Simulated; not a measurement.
**AlFH4NP: density, localisation and related maps**

The calculation's input:

```
crystal:
  periodic: [false, false, false]
  atoms:
    - { symbol: "N", position_ang: [-0.4101, 1.4812, 0.1517] }
    - { symbol: Al, position_ang: [0.5941, -0.0278, 0.4967] }
    - { symbol: F, position_ang: [0.03196, -1.59607, -0.10022] }
    - { symbol: P, position_ang: [2.52442, 0.05983, 1.74032] }
    - { symbol: H, position_ang: [0.0637, 2.336, 0.5127] }
    - { symbol: H, position_ang: [-0.479, 1.6599, -0.899] }
    - { symbol: H, position_ang: [1.95287, 0.91992, 2.76221] }
    - { symbol: H, position_ang: [3.03744, 1.21567, 0.96019] }
basis:
  gaussian: { orbitals: def2-SVP }
hamiltonian:
  xc: b3lyp
  dispersion: d4
relax:
  f_tol: 0.015
  max_steps: 40
output:
  orbitals: {}
```

Run with:

```sh
dft run input.yaml --threads 1 --pin off --max-ram 2048MiB --backend cpu --events-out ev --progress --plain --runs-dir out
```

The fields are those of the run's last geometry, not of the input's.

Method: RKS B3LYP-D4/def2-SVP.

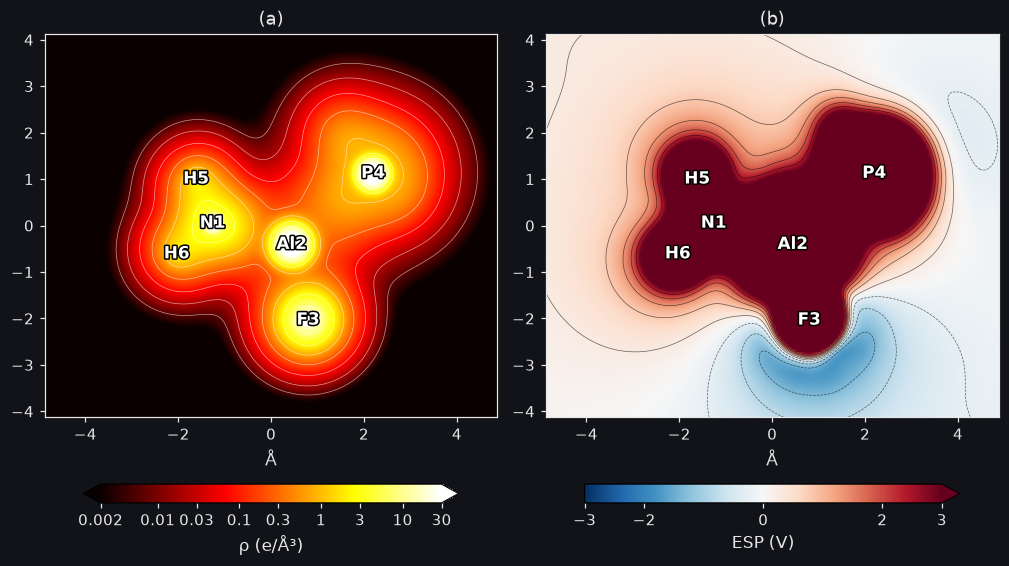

Figure 1. (a) electron density; (b) molecular electrostatic potential on the plane of atoms H5, N1 and H6.

### What do the fields say about this system?

- Atoms in the plane: N, Al, F, P and H.
- Al–F (1.67 Å): the density is about 0.79 e/Å³ at the midpoint.
- Al–N (1.77 Å): ρ is about 0.84 e/Å³ halfway.
- Al–P (2.33 Å): ρ at the midpoint is about 0.59 e/Å³.
- N–H (1.02 Å): the density is about 2.7 e/Å³ at the midpoint.
- In this plane, outside the dense part of the molecule, the potential is most negative (−1.8 V) near F3.

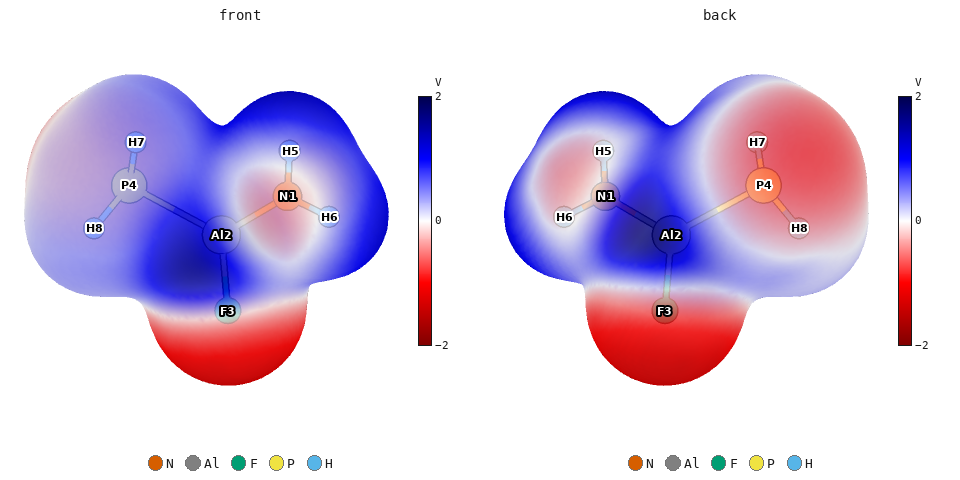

Figure 2. The electrostatic potential painted on the density surface at 0.001 e/bohr³, seen from the front and from behind; red is negative and blue positive.

### Where is the surface potential most negative and most positive?

The most negative region (about −1.4 V, or −32 kcal/mol for a unit charge) lies over F3, the most positive (about +1.6 V, or +37 kcal/mol for a unit charge) over Al2.

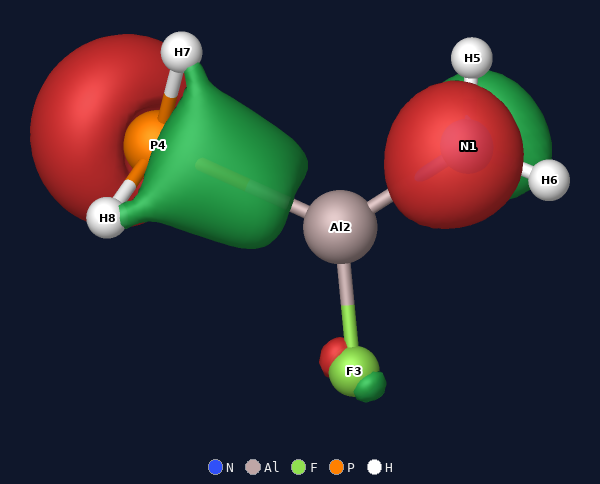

Figure 3. The HOMO at ±0.15 Å⁻³ᐟ² (green and red are the two phases), seen across its widest extent.

### Describe this orbital and give its energy.

By Hirshfeld shares it lies mainly on P4 (about 45 %), N1 (about 30 %) and Al2 (about 10 %); largely a combination of lone pairs on P4 and N1. Its energy is −7.10 eV.

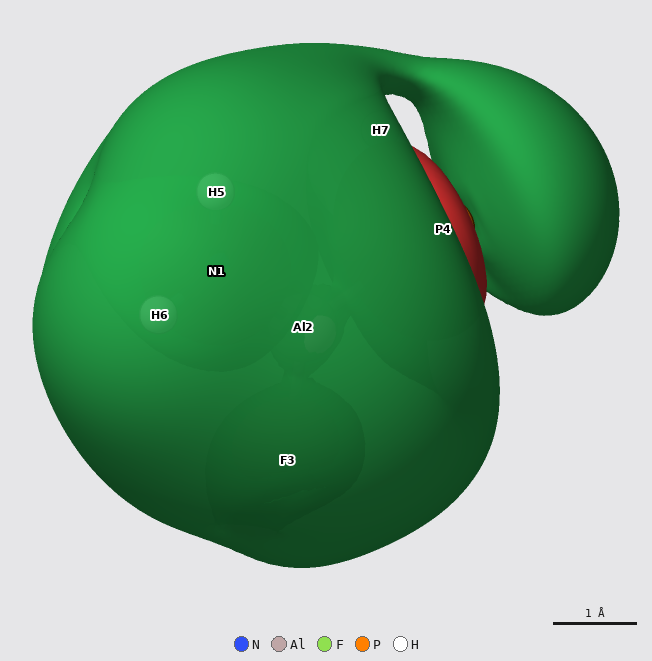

Figure 4. One frontier orbital at ±0.04 Å⁻³ᐟ² (green and red are the two phases), seen at an oblique angle.

### Which orbital is it: HOMO or LUMO?

The LUMO, at −0.36 eV. By Hirshfeld shares it lies mainly on Al2 (about 50 %), P4 (about 20 %), N1 (about 10 %) and F3 (about 5 %).

Time and hardware: the B3LYP-D4/def2-SVP relaxation behind this (8 atoms in its input) took 2.5 min (wall time) on one thread of Arm Neoverse N1, with a peak memory of 0.16 GiB. The host was shared, and the program was a development build.
